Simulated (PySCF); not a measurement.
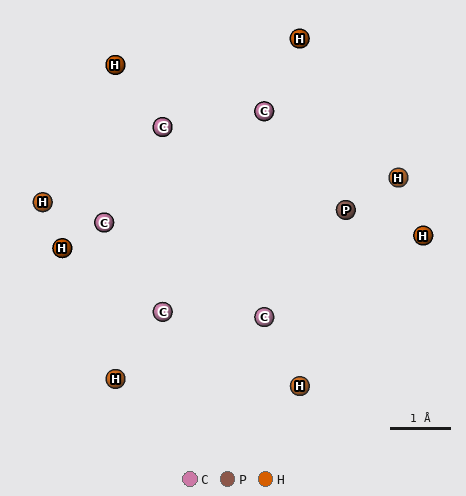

*The structure as given in the input (stick view, seen at a tilt). Sticks are drawn by distance; a stretched bond gets none, so the picture shows separate pieces.*

## Run report: C₅H₈P (charge +1), NMR shielding calculation

- system: C₅H₈P, charge +1
- method: GIAO PBE0/aug-pcSseg-1 NMR shielding, non-relativistic, gas phase (PySCF 2.14.0)

Some settings of this run were made unusual or wrong on purpose. The geometry comes from this level: GFN2-xTB, altered.

Input:
```
{"job": {"kind": "nmr", "xc": "PBE0", "basis": "aug-pcSseg-1", "pop": true, "scf": {"guess": "random", "max_cycle": 82}}, "charge": 1, "multiplicity": 1}
C     -0.694812     1.679226    -0.589346
C      1.035730     1.653249    -0.445320
P      2.131180    -0.256175     0.245590
C      0.492626    -1.836905     0.618697
C     -1.182484    -1.453481     0.367580
C     -1.918287     0.230699    -0.224398
H     -1.314500     2.869079    -1.016491
H      1.817535     2.783954    -0.742685
H      3.116802     0.038656     1.717331
H      3.325525    -0.813977    -0.973569
H      0.901035    -3.110662     1.053289
H     -2.143003    -2.453666     0.610779
H     -2.867703     0.674657     0.743891
H     -2.700525    -0.005269    -1.394164
```

The first line tells a small driver script what to run in PySCF; the rest is the geometry in Å.

Hardware: 1 CPU thread, shared host.

Launched with:
```bash
OMP_NUM_THREADS=1 python <driver script> task.json out
```

The program's output:
```
start from random orthonormal orbitals
final grid: 110944 points
cycle   1  E = -381.9331443304  dE = -2.881e+02  |g| = 3.004e+01  |ddm| = 9.554e+03
cycle   2  E = -318.2820800364  dE =  6.365e+01  |g| = 1.500e+01  |ddm| = 1.277e+02
cycle   3  E = -412.9765640991  dE = -9.469e+01  |g| = 2.024e+01  |ddm| = 1.309e+02
cycle   4  E = -469.9692819858  dE = -5.699e+01  |g| = 1.435e+01  |ddm| = 6.748e+01
cycle   5  E = -499.8011131097  dE = -2.983e+01  |g| = 8.574e+00  |ddm| = 4.306e+01
cycle   6  E = -513.8159112630  dE = -1.401e+01  |g| = 6.757e+00  |ddm| = 3.235e+01
cycle   7  E = -518.5428134377  dE = -4.727e+00  |g| = 5.080e+00  |ddm| = 1.999e+01
cycle   8  E = -525.4866876908  dE = -6.944e+00  |g| = 4.133e+00  |ddm| = 1.784e+01
cycle   9  E = -531.4318971651  dE = -5.945e+00  |g| = 2.835e+00  |ddm| = 8.686e+00
cycle  10  E = -527.1706420062  dE =  4.261e+00  |g| = 3.962e+00  |ddm| = 8.920e+00
cycle  11  E = -535.1261144729  dE = -7.955e+00  |g| = 5.585e-01  |ddm| = 7.406e+00
cycle  12  E = -535.2098230494  dE = -8.371e-02  |g| = 3.982e-01  |ddm| = 1.049e+00
cycle  13  E = -535.1925643837  dE =  1.726e-02  |g| = 4.797e-01  |ddm| = 6.240e-01
cycle  14  E = -535.2531362627  dE = -6.057e-02  |g| = 1.869e-01  |ddm| = 4.349e-01
cycle  15  E = -535.2610423802  dE = -7.906e-03  |g| = 1.298e-01  |ddm| = 3.031e-01
cycle  16  E = -535.2659390246  dE = -4.897e-03  |g| = 5.613e-02  |ddm| = 1.652e-01
cycle  17  E = -535.2668410456  dE = -9.020e-04  |g| = 2.492e-02  |ddm| = 1.045e-01
cycle  18  E = -535.2670569269  dE = -2.159e-04  |g| = 5.634e-03  |ddm| = 5.898e-02
cycle  19  E = -535.2670668588  dE = -9.932e-06  |g| = 3.111e-03  |ddm| = 1.291e-02
cycle  20  E = -535.2670698547  dE = -2.996e-06  |g| = 4.705e-04  |ddm| = 4.418e-03
cycle  21  E = -535.2670699302  dE = -7.554e-08  |g| = 1.154e-04  |ddm| = 1.028e-03
cycle  22  E = -535.2670699340  dE = -3.832e-09  |g| = 6.657e-05  |ddm| = 3.420e-04
cycle  23  E = -535.2670699355  dE = -1.498e-09  |g| = 1.563e-05  |ddm| = 1.162e-04
cycle  24  E = -535.2670699356  dE = -3.672e-11  |g| = 1.198e-05  |ddm| = 4.453e-05
converged SCF energy = -535.2670699356

GIAO shielding tensors (ppm)
atom      isotropic    diamagn.    paramagn.     s11        s22        s33       span
  0 C     -140.514     250.587    -391.100   -326.311   -106.234     11.004    337.314
  1 C     -135.726     245.373    -381.099   -251.825   -143.691    -11.663    240.162
  2 P       92.920     964.084    -871.164    -17.515     88.773    207.502    225.017
  3 C     -135.659     245.362    -381.022   -251.747   -143.617    -11.614    240.133
  4 C     -140.487     250.594    -391.081   -326.239   -106.256     11.034    337.274
  5 C       15.056     250.766    -235.710    -10.699     17.167     38.698     49.397
  6 H       16.860      20.544      -3.684     12.149     18.284     20.147      7.999
  7 H       16.874      20.632      -3.759     13.697     17.662     19.262      5.566
  8 H       18.845      19.090      -0.246     16.920     17.562     22.052      5.131
  9 H       18.846      19.092      -0.246     16.922     17.563     22.053      5.131
 10 H       16.874      20.639      -3.765     13.698     17.660     19.263      5.565
 11 H       16.862      20.547      -3.685     12.152     18.287     20.147      7.996
 12 H       20.446      17.927       2.519     19.528     20.080     21.730      2.202
 13 H       20.448      17.922       2.526     19.529     20.082     21.733      2.203
```

What the run reported:

| quantity | value |
| --- | --- |
| outcome | converged |
| total energy | −535.267070 hartree |
| HOMO | −11.06 eV |
| LUMO | −7.64 eV |
| isotropic shielding, C | −140.5 to 15.1 ppm |
| isotropic shielding, P | 92.9 ppm |
| isotropic shielding, H | 16.9 to 20.4 ppm |
| wall time | 87 s |
| peak memory | 0.87 GiB |

Some settings of this run were drawn to be unusual or wrong. It converged; results that depend on the unusual settings are not reference values.

Hardware used: one thread of Arm Neoverse N1. The machine was shared with other jobs.
